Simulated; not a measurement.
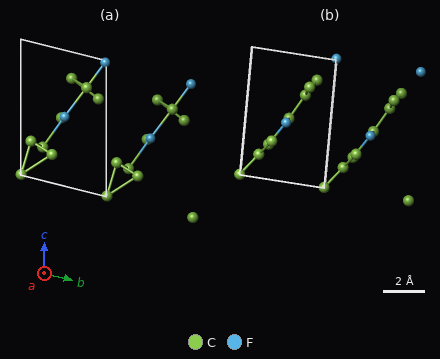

The structure of crystalline C$_{4}$F (a generated structure, set up in P1) (coarse preliminary run) before (left) and after (right) a relaxation, at one scale.

The picture is a ball-and-stick view of the cell of the calculation, reduced to other axes, repeated 1 × 2 × 1 with one cell outlined, seen along the a axis. Lengths and directions refer to the drawn axes.

Level of theory: DFT PBE+D3(BJ), scalar-relativistic, plane waves, PAW.

The input:
```yaml
crystal:
  lattice:
    - [0.0146878176, 3.4983478454, 0.0042590106]
    - [1.7559466671, 1.751541214, -4.0594017745]
    - [-5.3904174499, 1.7221655788, -4.1244228247]
  atoms:
    - { symbol: C, position: [0.3877206895, 0.4043954188, 0.8059505712] }
    - { symbol: C, position: [0.4710663226, 0.879328937, 0.2687151406] }
    - { symbol: C, position: [0.6296032039, 0.0933025169, 0.7045056413] }
    - { symbol: C, position: [0.5535638511, 0.6339368632, 0.2098095488] }
    - { symbol: C, position: [0.4619103435, 0.5239433138, 0.4969636178] }
    - { symbol: C, position: [0.483011051, -0.0073511505, 0.0064962977] }
    - { symbol: C, position: [1.00513654, 0.2308751229, 0.7650028348] }
    - { symbol: C, position: [1.028358457, 0.7410058952, 0.2470997752] }
    - { symbol: F, position: [0.9683233992, 0.4866792342, 0.510681792] }
    - { symbol: F, position: [0.0113061423, 0.0138838486, -0.0152252194] }
basis:
  ecutwfc: 420
kpoints:
  mp_grid: { grid: [6, 6, 6] }
hamiltonian:
  xc: pbe
  dispersion: d3bj
scf:
  occupations: { method: gaussian, width: 0.2 }
  lower_state_search: "off"
output:
  forces: true
  stress: true
  eigenvalues: true
relax:
  adjacent_minimum: "off"
  f_tol: 0.025
  max_steps: 60
  cell: { stress_tol: 0.25 }
```

Launched with:
```bash
dft run input.yaml --threads 1 --pin off --max-ram 2560MiB --backend cpu --events-out ev --progress --plain --runs-dir out
```

Q: What changed between the two?

A: The run was cut off at its time limit before the relaxation converged, so the last structure is only a point on the way. C3 moves most relative to the cell: 1.05 Å along [−1 −1 1]. Largest moves by element: C 1.05 Å, F 0.75 Å. The volume changes by +1.4 %, with a 3.498 → 3.800 Å (+8.6 %), b 4.754 → 4.696 Å (−1.2 %), c 7.002 → 6.673 Å (−4.7 %), α 97.5° → 86.6°, β 104.0° → 105.6°, γ 111.5° → 115.4°. Near-neighbour distances that change, for instance: C2–C8 1.944 → 2.662 Å, C2–C5 1.939 → 2.562 Å, C4–C6 1.832 → 2.448 Å, C1–C5 2.037 → 1.421 Å. New bonds form: C1–C5 (2.04 → 1.42 Å), C3–C6 (2.00 → 1.46 Å). Bonds break: C7–F10 (1.57 → 2.10 Å). Bond angles that change, for instance: C3–C1–C7 67.4° → 123.3°, C1–C3–C7 68.4° → 121.6°, C2–C4–C8 80.7° → 131.7°. The space group stays P1 (No. 1). The energy falls by 2347 meV per atom in 11 geometry steps. The largest force component goes from 7.6 to 1 eV/Å. Pressure: 3.71 GPa at the start and 0.78 GPa at the end. The run took 9.8 min on 1 thread of Intel(R) Xeon(R) Platinum 8259CL CPU @ 2.50GHz (Skylake/Cascade Lake), with other jobs on the host, peak memory 0.6 GiB.
